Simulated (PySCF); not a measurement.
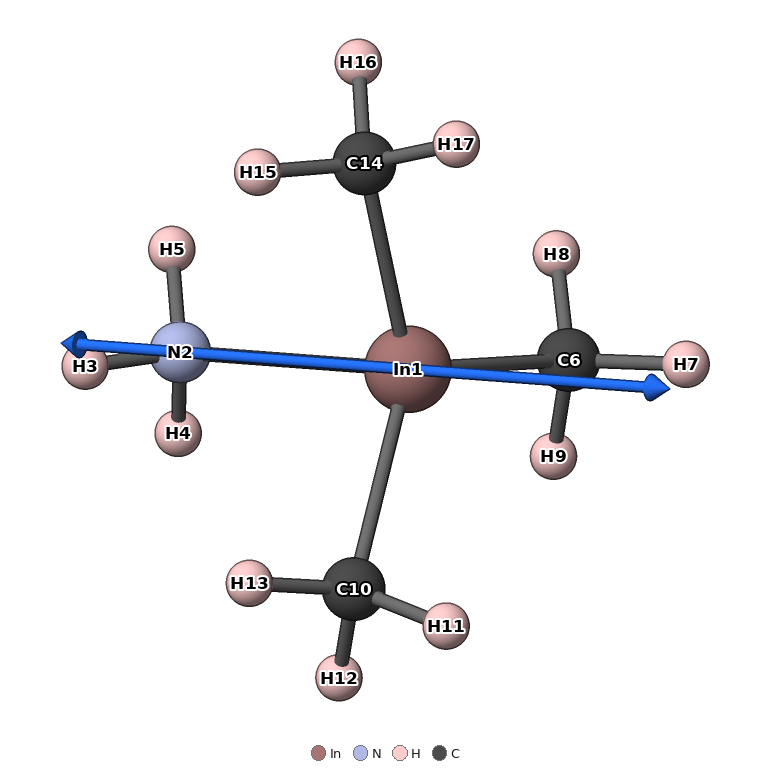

The double arrow shows the direction of the transition dipole to excited singlet state 9 (its length means nothing). The geometry was computed by an optimisation with PBE0-D3(BJ)/def2-SVP. No frequency run is at hand to confirm it as a minimum. Method: TDDFT PBE0/def2-SVPD, vertical, gas phase, core orbitals frozen in the response, core potentials on In (PySCF 2.14.0).

### How is the transition polarised?

Nearly parallel to the In1–N2 bond.

### Where does the transition lie, and how strong is it?

7.08 eV (175 nm), oscillator strength 0.10, mainly HOMO−2 → LUMO (weight 0.89); transition dipole 1.98 D.

Cost: the TDDFT PBE0/def2-SVPD run behind this (17 atoms in its input) needed 2.1 min (wall time) on one thread of Intel Xeon at 2.5 GHz, with a peak memory of 0.91 GiB. The host was shared with other jobs.
